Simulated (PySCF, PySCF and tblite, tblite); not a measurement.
**C3H5NO: conformers and averaged spectra**

Which conformers does C3H5NO (`N#CCCO`) populate, and what do their averaged NMR parameters look like?

Programs: PySCF 2.14.0 with density-fitted response routines of our own, and tblite 0.8.0. All values are computed, except where a source is named. Atoms count from 0 throughout.

## (1) The molecule as given

10 atoms, charge 0, multiplicity 1; geometry from: MMFF94s geometry.

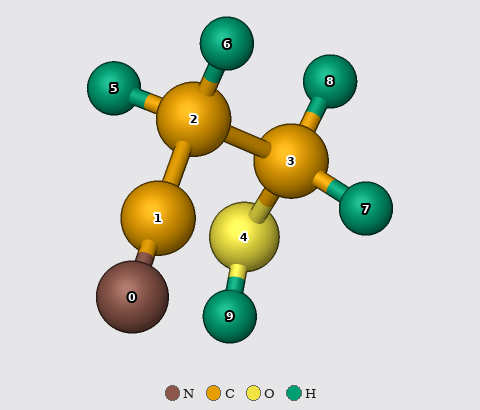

The starting geometry (nitrogen brown, carbon amber, oxygen yellow, hydrogen teal), atoms numbered.

## (2) GFN2-xTB relaxation, conformer 1

The job: settings as JSON, then the geometry in Å.

```
{"job": {"xc": "GFN2-xTB", "basis": "xTB", "kind": "relax"}, "charge": 0, "multiplicity": 1}
N      2.422100     1.027300    -0.005000
C      1.534400     0.288400    -0.172300
C      0.428300    -0.649700    -0.341900
C     -0.816900    -0.147200     0.390100
O     -1.425500     0.939100    -0.271400
H      0.195300    -0.749400    -1.416400
H      0.706800    -1.628300     0.034200
H     -0.588800     0.148300     1.433600
H     -1.555500    -0.960000     0.435100
H     -0.891300     1.736100    -0.108500
```

Command:

```
OMP_NUM_THREADS=1 python ens_run.py task.json out
```

One launch serves the whole session.

Standard output:

```text
step      E/eV     max force
  0    -432.81615    2.946
  1    -432.67224    8.618
  2    -432.86813    0.633
  3    -432.87335    0.267
  4    -432.88083    0.335
  5    -432.88303    0.253
  6    -432.88487    0.094
  7    -432.88595    0.169
  8    -432.88711    0.158
  9    -432.88780    0.081
 10    -432.88837    0.072
 11    -432.88889    0.091
 12    -432.88943    0.097
 13    -432.88991    0.076
 14    -432.89033    0.068
 15    -432.89072    0.066
 16    -432.89111    0.085
 17    -432.89150    0.064
 18    -432.89191    0.060
 19    -432.89228    0.059
 20    -432.89256    0.055
 21    -432.89277    0.043
 22    -432.89297    0.049
 23    -432.89324    0.064
 24    -432.89353    0.074
 25    -432.89374    0.057
 26    -432.89386    0.029
 27    -432.89386    0.029
 28    -432.89390    0.039
 29    -432.89401    0.059
 30    -432.89408    0.028
 31    -432.89412    0.024
 32    -432.89421    0.028
 33    -432.89426    0.024
 34    -432.89434    0.025
 35    -432.89442    0.025
 36    -432.89451    0.031
 37    -432.89460    0.027
 38    -432.89468    0.027
 39    -432.89474    0.021
 40    -432.89479    0.024
 41    -432.89484    0.023
 42    -432.89490    0.024
 43    -432.89496    0.026
 44    -432.89502    0.028
 45    -432.89508    0.028
 46    -432.89514    0.024
 47    -432.89519    0.023
 48    -432.89526    0.026
 49    -432.89533    0.028
 50    -432.89539    0.020
 51    -432.89543    0.025
 52    -432.89548    0.026
 53    -432.89555    0.026
 54    -432.89562    0.027
 55    -432.89567    0.016
 56    -432.89570    0.019
 57    -432.89572    0.016
 58    -432.89575    0.014
 59    -432.89576    0.009
 60    -432.89577    0.007
 61    -432.89577    0.006
 62    -432.89578    0.006
 63    -432.89578    0.005
 64    -432.89578    0.003
```

Relaxing gained 0.080 eV and moved the atoms by 0.09 Å on average (rms).

GFN2-xTB relaxation, conformer 2:

The job: settings as JSON, then the geometry in Å.

```
{"job": {"xc": "GFN2-xTB", "basis": "xTB", "kind": "relax"}, "charge": 0, "multiplicity": 1}
N      2.725400     0.256400    -0.687300
C      1.735000    -0.047600    -0.153300
C      0.510200    -0.450600     0.532800
C     -0.620400     0.541600     0.211000
O     -1.823600     0.126700     0.872900
H      0.198900    -1.456000     0.215800
H      0.654800    -0.497600     1.609800
H     -0.803700     0.613300    -0.852800
H     -0.363400     1.533600     0.583300
H     -2.204200    -0.615200     0.366200
```

Standard output:

```text
step      E/eV     max force
  0    -432.77268    2.841
  1    -432.65989    8.113
  2    -432.83481    0.624
  3    -432.84210    0.313
  4    -432.85430    0.344
  5    -432.85718    0.226
  6    -432.85922    0.115
  7    -432.86048    0.173
  8    -432.86178    0.140
  9    -432.86268    0.098
 10    -432.86349    0.083
 11    -432.86407    0.095
 12    -432.86441    0.068
 13    -432.86458    0.038
 14    -432.86458    0.038
 15    -432.86466    0.037
 16    -432.86475    0.175
 17    -432.86494    0.040
 18    -432.86503    0.051
 19    -432.86538    0.098
 20    -432.86558    0.082
 21    -432.86576    0.034
 22    -432.86589    0.049
 23    -432.86604    0.058
 24    -432.86613    0.047
 25    -432.86619    0.022
 26    -432.86624    0.029
 27    -432.86631    0.045
 28    -432.86637    0.048
 29    -432.86642    0.027
 30    -432.86645    0.016
 31    -432.86647    0.026
 32    -432.86649    0.025
 33    -432.86651    0.016
 34    -432.86652    0.010
 35    -432.86654    0.017
 36    -432.86656    0.030
 37    -432.86660    0.037
 38    -432.86664    0.027
 39    -432.86669    0.018
 40    -432.86674    0.025
 41    -432.86679    0.039
 42    -432.86683    0.030
 43    -432.86684    0.012
 44    -432.86685    0.009
 45    -432.86686    0.016
 46    -432.86687    0.022
 47    -432.86689    0.019
 48    -432.86690    0.011
 49    -432.86691    0.014
 50    -432.86692    0.028
 51    -432.86695    0.043
 52    -432.86700    0.047
 53    -432.86704    0.032
 54    -432.86707    0.014
 55    -432.86708    0.015
 56    -432.86710    0.018
 57    -432.86710    0.012
 58    -432.86711    0.004
```

The energy fell by 0.094 eV, and the atoms moved 0.07 Å (root mean square).

GFN2-xTB relaxation, conformer 3:

The job: settings as JSON, then the geometry in Å.

```
{"job": {"xc": "GFN2-xTB", "basis": "xTB", "kind": "relax"}, "charge": 0, "multiplicity": 1}
N      2.919100     0.038900     0.447800
C      1.783500    -0.213700     0.579700
C      0.377900    -0.537900     0.759500
C     -0.490100     0.378200    -0.123800
O     -1.862800     0.037900     0.076000
H      0.172700    -1.583400     0.496700
H      0.073800    -0.420700     1.802300
H     -0.236200     0.250900    -1.171100
H     -0.343700     1.420600     0.153400
H     -2.385300     0.633700    -0.496500
```

Standard output:

```text
step      E/eV     max force
  0    -432.74902    3.395
  1    -432.52718   10.650
  2    -432.81193    0.916
  3    -432.81957    0.421
  4    -432.83032    0.594
  5    -432.83354    0.333
  6    -432.83524    0.090
  7    -432.83591    0.129
  8    -432.83665    0.151
  9    -432.83704    0.083
 10    -432.83732    0.054
 11    -432.83756    0.081
 12    -432.83778    0.086
 13    -432.83793    0.048
 14    -432.83801    0.024
 15    -432.83801    0.024
 16    -432.83804    0.021
 17    -432.83804    0.139
 18    -432.83814    0.032
 19    -432.83816    0.012
 20    -432.83819    0.018
 21    -432.83822    0.031
 22    -432.83824    0.024
 23    -432.83827    0.018
 24    -432.83830    0.021
 25    -432.83833    0.026
 26    -432.83837    0.024
 27    -432.83840    0.014
 28    -432.83842    0.014
 29    -432.83843    0.010
 30    -432.83843    0.007
 31    -432.83844    0.005
 32    -432.83844    0.004
```

Relaxing gained 0.089 eV and moved the atoms by 0.04 Å on average (rms).

## (3) GFN2-xTB relaxation, conformer 4

The job: settings as JSON, then the geometry in Å.

```
{"job": {"xc": "GFN2-xTB", "basis": "xTB", "kind": "relax"}, "charge": 0, "multiplicity": 1}
N      2.500900     0.204800    -1.218400
C      1.598200    -0.056300    -0.531400
C      0.519500    -0.419800     0.396500
C     -0.681700     0.524900     0.217800
O     -1.418600     0.212100    -0.946300
H      0.201800    -1.453900     0.209600
H      0.878900    -0.345900     1.419300
H     -0.362600     1.570600     0.177100
H     -1.359100     0.410700     1.077200
H     -1.868500    -0.642500    -0.824000
```

Standard output:

```text
step      E/eV     max force
  0    -432.73031    2.733
  1    -432.63164    7.501
  2    -432.78422    0.491
  3    -432.79264    0.296
  4    -432.80674    0.154
  5    -432.80866    0.148
  6    -432.81223    0.132
  7    -432.81349    0.114
  8    -432.81459    0.089
  9    -432.81517    0.079
 10    -432.81581    0.079
 11    -432.81632    0.072
 12    -432.81668    0.048
 13    -432.81689    0.044
 14    -432.81707    0.038
 15    -432.81707    0.038
 16    -432.81716    0.060
 17    -432.81729    0.122
 18    -432.81748    0.056
 19    -432.81763    0.067
 20    -432.81782    0.077
 21    -432.81800    0.051
 22    -432.81824    0.047
 23    -432.81849    0.064
 24    -432.81877    0.079
 25    -432.81907    0.062
 26    -432.81946    0.056
 27    -432.81991    0.061
 28    -432.82033    0.085
 29    -432.82068    0.070
 30    -432.82101    0.055
 31    -432.82135    0.068
 32    -432.82165    0.059
 33    -432.82182    0.044
 34    -432.82193    0.033
 35    -432.82205    0.054
 36    -432.82226    0.072
 37    -432.82259    0.075
 38    -432.82297    0.060
 39    -432.82329    0.047
 40    -432.82351    0.044
 41    -432.82369    0.048
 42    -432.82390    0.057
 43    -432.82420    0.048
 44    -432.82449    0.039
 45    -432.82471    0.056
 46    -432.82492    0.070
 47    -432.82508    0.054
 48    -432.82517    0.023
 49    -432.82522    0.026
 50    -432.82525    0.022
 51    -432.82527    0.011
 52    -432.82527    0.007
 53    -432.82528    0.007
 54    -432.82528    0.007
 55    -432.82528    0.007
 56    -432.82528    0.005
 57    -432.82529    0.007
 58    -432.82529    0.007
 59    -432.82529    0.005
 60    -432.82530    0.003
```

Gain 0.095 eV; displacement 0.14 Å root mean square.

GFN2-xTB relaxation, conformer 5:

The job: settings as JSON, then the geometry in Å.

```
{"job": {"xc": "GFN2-xTB", "basis": "xTB", "kind": "relax"}, "charge": 0, "multiplicity": 1}
N      2.729200    -0.538200    -0.182600
C      1.707200     0.014900    -0.011100
C      0.458100     0.730200     0.198200
C     -0.737500    -0.088200    -0.288000
O     -1.054900    -1.093200     0.694400
H      0.329600     0.991000     1.250900
H      0.487800     1.670600    -0.381100
H     -0.531800    -0.578400    -1.235900
H     -1.612100     0.542800    -0.386300
H     -1.766800    -1.646700     0.319000
```

Standard output:

```text
step      E/eV     max force
  0    -432.67986    3.847
  1    -432.37671   12.711
  2    -432.77127    1.067
  3    -432.77948    0.414
  4    -432.78674    0.488
  5    -432.78975    0.376
  6    -432.79202    0.112
  7    -432.79307    0.142
  8    -432.79441    0.228
  9    -432.79522    0.169
 10    -432.79578    0.072
 11    -432.79625    0.092
 12    -432.79686    0.169
 13    -432.79741    0.159
 14    -432.79773    0.071
 15    -432.79789    0.046
 16    -432.79807    0.100
 17    -432.79828    0.124
 18    -432.79845    0.084
 19    -432.79853    0.025
 20    -432.79853    0.025
 21    -432.79854    0.058
 22    -432.79858    0.027
 23    -432.79864    0.022
 24    -432.79867    0.025
 25    -432.79872    0.026
 26    -432.79877    0.020
 27    -432.79884    0.033
 28    -432.79891    0.035
 29    -432.79896    0.021
 30    -432.79899    0.018
 31    -432.79902    0.020
 32    -432.79907    0.036
 33    -432.79912    0.039
 34    -432.79916    0.029
 35    -432.79919    0.024
 36    -432.79922    0.027
 37    -432.79925    0.029
 38    -432.79928    0.021
 39    -432.79931    0.015
 40    -432.79933    0.021
 41    -432.79935    0.028
 42    -432.79938    0.025
 43    -432.79940    0.013
 44    -432.79941    0.009
 45    -432.79942    0.010
 46    -432.79943    0.014
 47    -432.79945    0.013
 48    -432.79946    0.011
 49    -432.79948    0.012
 50    -432.79949    0.011
 51    -432.79950    0.010
 52    -432.79951    0.009
 53    -432.79952    0.010
 54    -432.79953    0.009
 55    -432.79954    0.010
 56    -432.79955    0.014
 57    -432.79957    0.016
 58    -432.79959    0.012
 59    -432.79960    0.009
 60    -432.79961    0.009
 61    -432.79962    0.009
 62    -432.79962    0.008
 63    -432.79963    0.005
 64    -432.79963    0.006
 65    -432.79963    0.006
 66    -432.79963    0.005
 67    -432.79964    0.004
 68    -432.79964    0.005
 69    -432.79964    0.007
 70    -432.79965    0.008
 71    -432.79965    0.006
 72    -432.79965    0.003
```

The energy fell by 0.120 eV, and the atoms moved 0.06 Å (root mean square).

## (4) DFT optimisation, start 1: PBE0-D3(BJ)/def2-SVP

The job: settings as JSON, then the geometry in Å.

```
{"job": {"kind": "geom", "xc": "PBE0", "basis": "def2-SVP", "d3": "d3bj", "grid": 1, "maxiter": 40}, "charge": 0, "multiplicity": 1}
N      2.308710     1.094188    -0.065047
C      1.497440     0.298879    -0.193438
C      0.428476    -0.655663    -0.329585
C     -0.833522    -0.151081     0.401234
O     -1.386195     0.987859    -0.197940
H      0.206716    -0.788974    -1.391899
H      0.745368    -1.611395     0.093371
H     -0.593397     0.033422     1.458309
H     -1.609082    -0.918871     0.347461
H     -0.755632     1.716291    -0.144994
```

Standard output:

```text
step      E/eV     max force
  0     -6716.10383   1.9164
  1     -6716.14088   0.4475
  2     -6716.14131   0.3280
  3     -6716.14545   0.0414
  4     -6716.14582   0.0758
  5     -6716.14593   0.0266
  6     -6716.14595   0.0047
```

Wall time 15 s (1 thread of Arm Neoverse V2, shared host); peak memory 0.43 GiB.

Gain 0.042 eV; displacement 0.08 Å root mean square.

## (5) DFT optimisation, start 2: PBE0-D3(BJ)/def2-SVP

The job: settings as JSON, then the geometry in Å.

```
{"job": {"kind": "geom", "xc": "PBE0", "basis": "def2-SVP", "d3": "d3bj", "grid": 1, "maxiter": 40}, "charge": 0, "multiplicity": 1}
N      2.696731     0.272642    -0.623787
C      1.726009    -0.056642    -0.118716
C      0.493865    -0.462721     0.503904
C     -0.637203     0.537322     0.194010
O     -1.831198     0.199169     0.846001
H      0.227808    -1.459452     0.136361
H      0.643496    -0.518778     1.585708
H     -0.781656     0.603109    -0.893589
H     -0.366708     1.528000     0.567339
H     -2.162262    -0.637994     0.501069
```

Standard output:

```text
step      E/eV     max force
  0     -6716.04799   1.9418
  1     -6716.08361   0.3277
  2     -6716.08336   0.2937
  3     -6716.08507   0.0395
  4     -6716.08525   0.0891
  5     -6716.08528   0.0247
```

Wall time 13 s (1 thread of Arm Neoverse V2, shared host); peak memory 0.43 GiB.

Gain 0.037 eV; displacement 0.03 Å root mean square.

## (6) DFT optimisation, start 3: PBE0-D3(BJ)/def2-SVP

The job: settings as JSON, then the geometry in Å.

```
{"job": {"kind": "geom", "xc": "PBE0", "basis": "def2-SVP", "d3": "d3bj", "grid": 1, "maxiter": 40}, "charge": 0, "multiplicity": 1}
N      2.875606     0.013717     0.464506
C      1.766802    -0.230449     0.594790
C      0.367489    -0.525587     0.747419
C     -0.492211     0.389987    -0.130863
O     -1.837486     0.030527     0.081286
H      0.184362    -1.566870     0.469847
H      0.081149    -0.393719     1.794062
H     -0.212184     0.259418    -1.186337
H     -0.317280     1.439670     0.146750
H     -2.351417     0.231313    -0.706864
```

Standard output:

```text
step      E/eV     max force
  0     -6716.04142   1.9184
  1     -6716.05675   1.4598
  2     -6716.04515   1.5438
  3     -6716.08215   0.4229
  4     -6716.08707   0.1995
  5     -6716.08874   0.1065
  6     -6716.09183   0.2147
  7     -6716.09310   0.2241
  8     -6716.09381   0.1104
  9     -6716.09415   0.1065
 10     -6716.09426   0.0145
```

Run time: 24 s. Hardware: 1 thread of Arm Neoverse V2, shared host; peak memory 0.43 GiB.

Relaxing gained 0.053 eV and moved the atoms by 0.11 Å on average (rms).

## (7) DFT optimisation, start 4: PBE0-D3(BJ)/def2-SVP

The job: settings as JSON, then the geometry in Å.

```
{"job": {"kind": "geom", "xc": "PBE0", "basis": "def2-SVP", "d3": "d3bj", "grid": 1, "maxiter": 40}, "charge": 0, "multiplicity": 1}
N      2.339774     0.115101    -1.324397
C      1.534725    -0.114605    -0.547288
C      0.518964    -0.402317     0.435241
C     -0.713517     0.505896     0.259813
O     -1.378461     0.314066    -0.956898
H      0.228998    -1.453915     0.338417
H      0.944840    -0.247508     1.429803
H     -0.406139     1.554632     0.262880
H     -1.392675     0.336367     1.109378
H     -1.667627    -0.603062    -1.029478
```

Standard output:

```text
step      E/eV     max force
  0     -6716.01618   1.9612
  1     -6716.05358   0.3124
  2     -6716.05476   0.2513
  3     -6716.05892   0.1163
  4     -6716.05933   0.0520
  5     -6716.05947   0.0055
```

Wall time 14 s (1 thread of Arm Neoverse V2, shared host); peak memory 0.43 GiB.

The energy fell by 0.043 eV, and the atoms moved 0.07 Å (root mean square).

## (8) DFT optimisation, start 5: PBE0-D3(BJ)/def2-SVP

The job: settings as JSON, then the geometry in Å.

```
{"job": {"kind": "geom", "xc": "PBE0", "basis": "def2-SVP", "d3": "d3bj", "grid": 1, "maxiter": 40}, "charge": 0, "multiplicity": 1}
N      2.642102    -0.584035    -0.141496
C      1.675065     0.004121     0.013683
C      0.448124     0.742603     0.178436
C     -0.756665    -0.084512    -0.287212
O     -0.997501    -1.081241     0.676585
H      0.321790     0.981618     1.237224
H      0.514863     1.668144    -0.398336
H     -0.545876    -0.526620    -1.271095
H     -1.629744     0.579398    -0.382113
H     -1.286597    -1.890196     0.243872
```

Standard output:

```text
step      E/eV     max force
  0     -6716.01796   1.9428
  1     -6716.02993   1.8070
  2     -6716.00005   2.0973
  3     -6716.06134   0.4569
  4     -6716.06451   0.2782
  5     -6716.06664   0.1048
  6     -6716.06732   0.0376
  7     -6716.06777   0.0453
  8     -6716.06851   0.1601
  9     -6716.06893   0.1040
 10     -6716.06935   0.1174
 11     -6716.06927   0.1284
 12     -6716.06948   0.0243
```

It took 30 s on 1 thread of Arm Neoverse V2, shared host; peak memory 0.43 GiB.

The energy fell by 0.052 eV, and the atoms moved 0.10 Å (root mean square).

## (9) Shieldings, conformer 1: PBE0/pcSseg-2

The job: settings as JSON, then the geometry in Å.

```
{"job": {"xc": "PBE0", "basis": "pcSseg-2", "kind": "nmr", "pop": true}, "charge": 0, "multiplicity": 1}
N      2.295794     1.152759    -0.153205
C      1.493059     0.322536    -0.233407
C      0.421664    -0.662352    -0.305035
C     -0.850979    -0.146346     0.378840
O     -1.334152     1.022734    -0.201361
H      0.213722    -0.871895    -1.366401
H      0.762823    -1.600836     0.161147
H     -0.656953    -0.032338     1.463167
H     -1.633678    -0.912193     0.268280
H     -0.702417     1.732587    -0.034554
```

Standard output:

```text
coarse grid: 8512 points
cycle   1  E = -246.9923687422  dE =  5.688e-01  |g| = 7.054e-01  |ddm| = 2.138e+00
cycle   2  E = -246.7630715609  dE =  2.293e-01  |g| = 1.279e+00  |ddm| = 1.459e+00
cycle   3  E = -247.0810706180  dE = -3.180e-01  |g| = 2.096e-01  |ddm| = 1.027e+00
cycle   4  E = -247.0890227470  dE = -7.952e-03  |g| = 8.480e-02  |ddm| = 1.484e-01
cycle   5  E = -247.0904087368  dE = -1.386e-03  |g| = 1.498e-02  |ddm| = 5.692e-02
cycle   6  E = -247.0904568846  dE = -4.815e-05  |g| = 3.340e-03  |ddm| = 1.379e-02
cycle   7  E = -247.0904591653  dE = -2.281e-06  |g| = 6.947e-04  |ddm| = 2.912e-03
final grid: 82688 points
cycle   8  E = -247.0910080924  dE = -7.328e-05  |g| = 7.427e-03  |ddm| = 3.975e-02
cycle   9  E = -247.0910014186  dE =  6.674e-06  |g| = 9.641e-03  |ddm| = 1.049e-02
cycle  10  E = -247.0910193615  dE = -1.794e-05  |g| = 1.055e-03  |ddm| = 5.855e-03
cycle  11  E = -247.0910195599  dE = -1.984e-07  |g| = 2.647e-04  |ddm| = 1.002e-03
cycle  12  E = -247.0910195678  dE = -7.886e-09  |g| = 1.681e-04  |ddm| = 2.273e-04
cycle  13  E = -247.0910195732  dE = -5.364e-09  |g| = 6.017e-05  |ddm| = 1.046e-04
cycle  14  E = -247.0910195739  dE = -7.549e-10  |g| = 8.504e-06  |ddm| = 4.482e-05
converged SCF energy = -247.0910195739

GIAO shielding tensors (ppm)
atom      isotropic    diamagn.    paramagn.     s11        s22        s33       span
  0 N      -42.105     334.741    -376.846   -224.753   -205.525    303.962    528.715
  1 C       57.308     265.415    -208.107    -62.303    -55.419    289.646    351.949
  2 C      159.467     244.407     -84.941    143.855    160.007    174.538     30.683
  3 C      121.289     237.992    -116.703     94.871    112.016    156.980     62.110
  4 O      296.765     382.660     -85.896    282.780    289.489    318.025     35.244
  5 H       28.778      28.959      -0.181     24.550     27.644     34.142      9.592
  6 H       29.086      28.464       0.622     24.406     27.634     35.217     10.811
  7 H       27.464      29.686      -2.223     22.690     27.064     32.636      9.946
  8 H       27.680      28.267      -0.587     23.318     27.373     32.349      9.031
  9 H       29.939      32.390      -2.451     21.053     27.689     41.075     20.022
```

Wall time 21 s (1 thread of Arm Neoverse V2, shared host); peak memory 1.2 GiB.

Key values: HOMO -8.58 eV, LUMO 0.01 eV; dipole 3.24 D.

## (10) Single-point energy, conformer 1: PBE0/def2-TZVP

The job, as its differences from that of step 9:

```diff
@@ -1,2 +1,2 @@
-{"job": {"xc": "PBE0", "basis": "pcSseg-2", "kind": "nmr", "pop": true}, "charge": 0, "multiplicity": 1}
+{"job": {"xc": "PBE0", "basis": "def2-TZVP", "kind": "sp"}, "charge": 0, "multiplicity": 1}
 N      2.295794     1.152759    -0.153205
```

Standard output:

```text
coarse grid: 8512 points
cycle   1  E = -247.0015782478  dE =  5.748e-01  |g| = 7.022e-01  |ddm| = 2.352e+00
cycle   2  E = -246.7747036162  dE =  2.269e-01  |g| = 1.277e+00  |ddm| = 1.926e+00
cycle   3  E = -247.0897731304  dE = -3.151e-01  |g| = 2.109e-01  |ddm| = 1.372e+00
cycle   4  E = -247.0977462306  dE = -7.973e-03  |g| = 8.489e-02  |ddm| = 1.775e-01
cycle   5  E = -247.0991334580  dE = -1.387e-03  |g| = 1.552e-02  |ddm| = 7.642e-02
cycle   6  E = -247.0991853964  dE = -5.194e-05  |g| = 3.138e-03  |ddm| = 1.470e-02
cycle   7  E = -247.0991874185  dE = -2.022e-06  |g| = 7.119e-04  |ddm| = 3.272e-03
final grid: 82688 points
cycle   8  E = -247.0898853931  dE = -4.535e-05  |g| = 7.833e-03  |ddm| = 5.608e-02
cycle   9  E = -247.0898775038  dE =  7.889e-06  |g| = 1.023e-02  |ddm| = 1.184e-02
cycle  10  E = -247.0898972620  dE = -1.976e-05  |g| = 1.068e-03  |ddm| = 6.726e-03
cycle  11  E = -247.0898974640  dE = -2.020e-07  |g| = 2.295e-04  |ddm| = 1.135e-03
cycle  12  E = -247.0898974730  dE = -9.000e-09  |g| = 9.898e-05  |ddm| = 2.369e-04
cycle  13  E = -247.0898974744  dE = -1.480e-09  |g| = 5.724e-05  |ddm| = 7.644e-05
cycle  14  E = -247.0898974751  dE = -6.787e-10  |g| = 8.707e-06  |ddm| = 4.898e-05
converged SCF energy = -247.0898974751
```

It took 5.6 s on 1 thread of Arm Neoverse V2, shared host; peak memory 0.79 GiB.

In short: HOMO -8.54 eV, LUMO 0.29 eV; dipole 3.18 D.

(Part 1 of 3 ends here.)
